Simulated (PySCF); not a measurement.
Geometry relaxation, with input and output: CH$_{7}$ClSi$_{2}$

CH$_{7}$ClSi$_{2}$, SMILES C[SiH]([SiH3])Cl, computed with PBE0-D3(BJ)/def2-SVPD geometry optimisation, gas phase (PySCF 2.14.0).

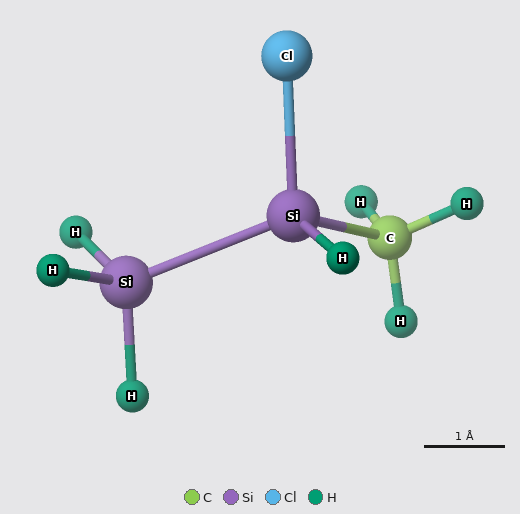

The input geometry (ball-and-stick view, seen at a tilt). Bond lengths as drawn: Cl–Si 2.04 Å, C–H 1.09 Å, C–Si 1.90 Å, H–Si 1.46 to 1.47 Å and Si–Si 2.32 Å.

Summary:

- outcome: converged
- total energy: −1080.772654 hartree
- dipole moment: 2.05 D
- point group: C1
- hardware: 1 CPU thread, shared host
- wall time: 44 s
- peak memory: 0.61 GiB

Input file:
```
{"job": {"xc": "PBE0", "basis": "def2-SVPD", "d3": "d3bj", "grid": 2, "kind": "geom"}, "charge": 0, "multiplicity": 1}
C      1.403063    -0.987584    -0.310003
Si     0.427513     0.378462     0.588872
Si    -1.768894     0.522352    -0.139114
Cl     1.419504     2.131232     0.241729
H      2.439677    -1.020831     0.016180
H      0.967635    -1.964798    -0.123361
H      1.406395    -0.830494    -1.386058
H      0.581518     0.150388     2.033181
H     -1.882037     0.855754    -1.562306
H     -2.451476    -0.761577     0.047199
H     -2.542898     1.527096     0.593680
```

The first line tells a small driver script what to run in PySCF; the rest is the geometry in Å.

Run as:
```bash
OMP_NUM_THREADS=1 python <driver script> task.json out
```

Log:
```
step   0  E = -1080.76832813  max force = 0.024377
step   1  E = -1080.77233809  max force = 0.006339
step   2  E = -1080.77259097  max force = 0.003630
step   3  E = -1080.77264907  max force = 0.000641
step   4  E = -1080.77265402  max force = 0.000305
optimisation converged
```

Trajectory as extended XYZ (Å, eV, eV/Å), 5 frames, from step=0 to step=4:
```
11
Properties=species:S:1:pos:R:3:forces:R:3 step=0 energy=-29409.20417
C     1.4031   -0.9876   -0.3100   -0.4848   0.5375   0.2013
Si    0.4275    0.3785    0.5889    0.5280  -1.2535  -0.3811
Si   -1.7689    0.5223   -0.1391   -0.0796   0.0718   0.0484
Cl    1.4195    2.1312    0.2417    0.3630   0.9790  -0.2281
H     2.4397   -1.0208    0.0162    0.3764   0.1090   0.2415
H     0.9676   -1.9648   -0.1234   -0.2725  -0.4488   0.1335
H     1.4064   -0.8305   -1.3861   -0.0470   0.1161  -0.4283
H     0.5815    0.1504    2.0332   -0.2077  -0.0715   0.4592
H    -1.8820    0.8558   -1.5623    0.1692   0.1202  -0.5480
H    -2.4515   -0.7616    0.0472   -0.1615  -0.5802   0.1327
H    -2.5429    1.5271    0.5937   -0.1835   0.4206   0.3689
11
Properties=species:S:1:pos:R:3:forces:R:3 step=1 energy=-29409.31329
C     1.5858   -1.0423   -0.3239    0.1077  -0.0293   0.0468
Si    0.7009    0.2878    0.6524   -0.0295   0.3242  -0.1033
Si   -1.5465    0.5273    0.0073    0.1013  -0.0555  -0.0244
Cl    1.6597    2.1465    0.2872   -0.1518  -0.3259   0.0746
H     2.6424   -1.0955   -0.0191   -0.0281  -0.0098  -0.0146
H     1.1261   -2.0265   -0.1398   -0.0163   0.0393   0.0274
H     1.5523   -0.8463   -1.4054   -0.0318   0.0488   0.0296
H     0.7985    0.0526    2.1246    0.0746  -0.0194  -0.0327
H    -1.5903    0.8721   -1.4466   -0.0381  -0.0015   0.0165
H    -2.2302   -0.7888    0.2177   -0.0207   0.0283  -0.0174
H    -2.2520    1.5766    0.8005    0.0326   0.0008  -0.0024
11
Properties=species:S:1:pos:R:3:forces:R:3 step=2 energy=-29409.32017
C     1.5890   -1.0391   -0.3190    0.0632  -0.0307   0.0083
Si    0.6970    0.2867    0.6499    0.0100   0.1867  -0.0330
Si   -1.5447    0.5229    0.0017    0.0339  -0.0381  -0.0106
Cl    1.6510    2.1345    0.2896   -0.0791  -0.1425   0.0353
H     2.6456   -1.0912   -0.0172   -0.0105  -0.0016  -0.0052
H     1.1274   -2.0208   -0.1305   -0.0102   0.0054   0.0024
H     1.5482   -0.8379   -1.3987   -0.0117   0.0076  -0.0013
H     0.8120    0.0458    2.1185    0.0187  -0.0109   0.0032
H    -1.6005    0.8726   -1.4498   -0.0121   0.0014   0.0016
H    -2.2410   -0.7857    0.2105   -0.0151   0.0100  -0.0072
H    -2.2371    1.5758    0.7999    0.0129   0.0128   0.0066
11
Properties=species:S:1:pos:R:3:forces:R:3 step=3 energy=-29409.32175
C     1.5950   -1.0386   -0.3170   -0.0010   0.0036   0.0025
Si    0.6941    0.2866    0.6482    0.0329   0.0110  -0.0017
Si   -1.5449    0.5193   -0.0018   -0.0113  -0.0138   0.0006
Cl    1.6376    2.1293    0.2937   -0.0118   0.0013   0.0025
H     2.6511   -1.0885   -0.0159    0.0023   0.0024   0.0021
H     1.1329   -2.0197   -0.1267   -0.0022  -0.0025  -0.0040
H     1.5507   -0.8368   -1.3966    0.0001  -0.0068  -0.0041
H     0.8166    0.0421    2.1160   -0.0109  -0.0063   0.0025
H    -1.6078    0.8734   -1.4517    0.0025   0.0012  -0.0022
H    -2.2546   -0.7819    0.2062   -0.0054   0.0039  -0.0001
H    -2.2238    1.5783    0.8007    0.0049   0.0061   0.0019
11
Properties=species:S:1:pos:R:3:forces:R:3 step=4 energy=-29409.32189
C     1.5973   -1.0384   -0.3171   -0.0024   0.0067   0.0001
Si    0.6940    0.2859    0.6475    0.0157  -0.0103   0.0000
Si   -1.5455    0.5179   -0.0023   -0.0076  -0.0049   0.0009
Cl    1.6322    2.1306    0.2954   -0.0026   0.0116  -0.0001
H     2.6532   -1.0871   -0.0149    0.0014   0.0005   0.0007
H     1.1357   -2.0198   -0.1271   -0.0001  -0.0004  -0.0009
H     1.5536   -0.8377   -1.3970    0.0014  -0.0038  -0.0007
H     0.8143    0.0401    2.1154   -0.0075  -0.0048   0.0008
H    -1.6084    0.8730   -1.4520    0.0018  -0.0001  -0.0014
H    -2.2597   -0.7806    0.2061   -0.0029   0.0024   0.0008
H    -2.2197    1.5798    0.8009    0.0028   0.0031  -0.0001
```

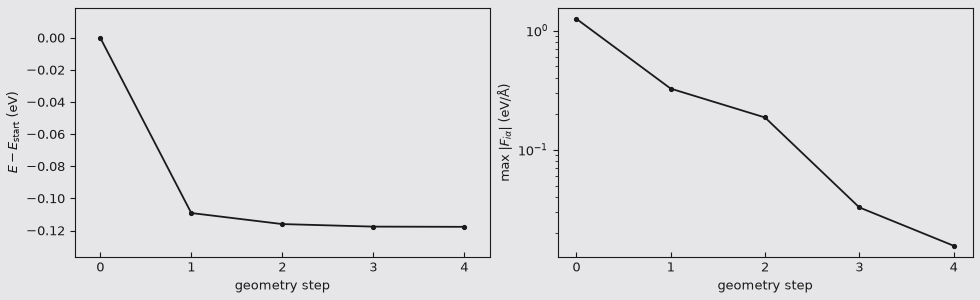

Progress of the relaxation, step by step (steps are counted from 0).

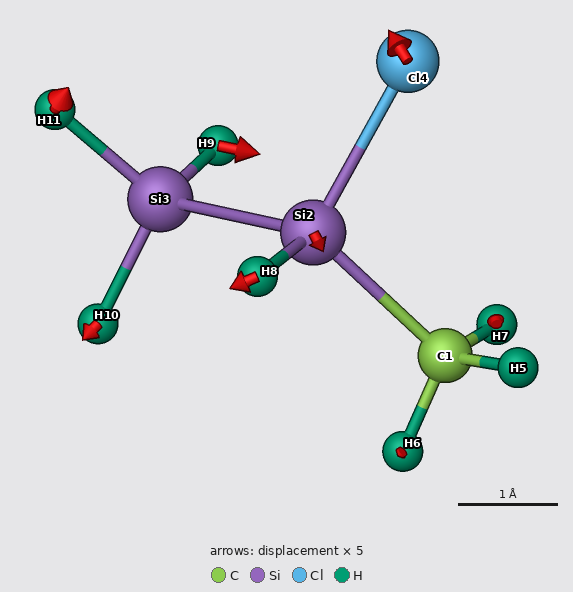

The starting structure with the displacements as red arrows, magnified 5 times (ball-and-stick view, seen at a tilt). The two geometries are laid on each other by the best rigid fit. H9 moves most after the best rigid fit: 0.090 Å. Largest moves by element: H 0.090 Å, Cl 0.085 Å, Si 0.046 Å, C 0.013 Å. Among the contacts that change: Si2–Cl4 2.044 → 2.099 Å, C1–Si2 1.904 → 1.871 Å, Si3–H10 1.466 → 1.497 Å, Si3–H11 1.465 → 1.492 Å. Among the angles that change: Si2–Si3–H9 113.1° → 109.4°, Si3–Si2–Cl4 110.7° → 107.1°, Si3–Si2–H8 114.7° → 111.5°. The energy falls by 0.118 eV in 4 geometry steps. Largest force component: 1.3 eV/Å at the start, 0.016 eV/Å at the end. (Atoms are counted from 1 in the order of the input.)

Hardware: one thread of AMD EPYC 7B13. The machine was shared with other jobs.
